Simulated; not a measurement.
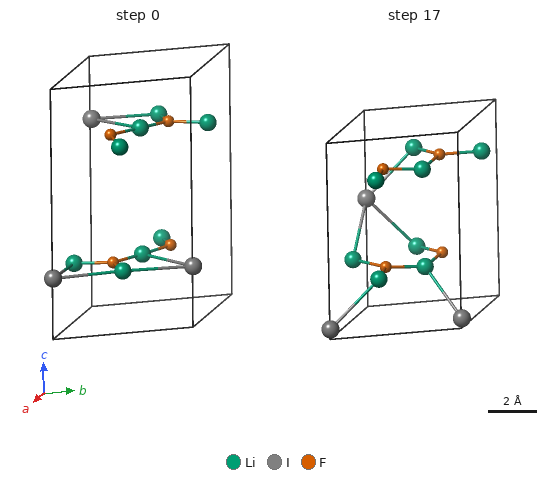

The structure of solid Li3IF2 (a generated structure, set up in P1) (coarse preliminary run) before (left) and after (right) a relaxation, at one scale.

The picture is a ball-and-stick view of the cell of the calculation, seen slightly off an axis.

These are results of an electronic-structure code, DFT PBE, scalar-relativistic, plane waves, PAW, not measurements. (plane-wave cutoff 420 eV; k-point mesh 3 × 3 × 2; occupations gaussian; smearing width 0.1 eV; no spin polarisation; cell and atoms relaxed; force threshold 0.025 eV/Å; at most 60 steps)

Q: Describe what moved and what it gained.

A: The run was cut off at its time limit before the relaxation converged, so the last structure is only a point on the way. The atom that moves furthest relative to the cell is an I atom (1.72 Å along −c). Largest moves by element: I 1.72 Å, Li 0.85 Å, F 0.39 Å. Cell: a 6.050 → 5.713 Å (−5.6 %), b 6.060 → 5.699 Å (−6.0 %), c 10.958 → 8.561 Å (−21.9 %), α 89.2° → 89.9°, β 87.8° → 89.2°, γ 118.8° → 120.0°. Volume −31.4 %. Near-neighbour distances that change, for instance: I–Li 6.233 → 2.974 Å, I–Li 6.473 → 3.286 Å, I–Li 6.251 → 3.133 Å, I–Li 6.104 → 3.012 Å. New bonds form: I–Li (6.10 → 3.01 Å), I–Li (6.15 → 3.07 Å), I–Li (6.23 → 2.97 Å), I–Li (6.25 → 3.13 Å). Bonds break: I–Li (2.94 → 3.96 Å), I–Li (3.04 → 4.17 Å), I–Li (3.05 → 4.07 Å), I–Li (3.13 → 4.14 Å). Among the angles between lasting bonds that change: Li–I–Li 125.7° → 77.0°, F–Li–F 177.2° → 132.4°, F–Li–F 178.4° → 134.1°. The space group stays P1 (No. 1). After 16 accepted moves (17 points after the start) the energy has fallen by 78.7 meV per atom. Largest force component: 0.92 eV/Å at the start, 0.045 eV/Å at the end. Pressure: 0.98 GPa at the start and 0.01 GPa at the end. The line search rejected the trial step at point 7 of the run. The run took 4.8 min on 1 thread of Arm Neoverse V2 (shared host), peak memory 0.54 GiB.
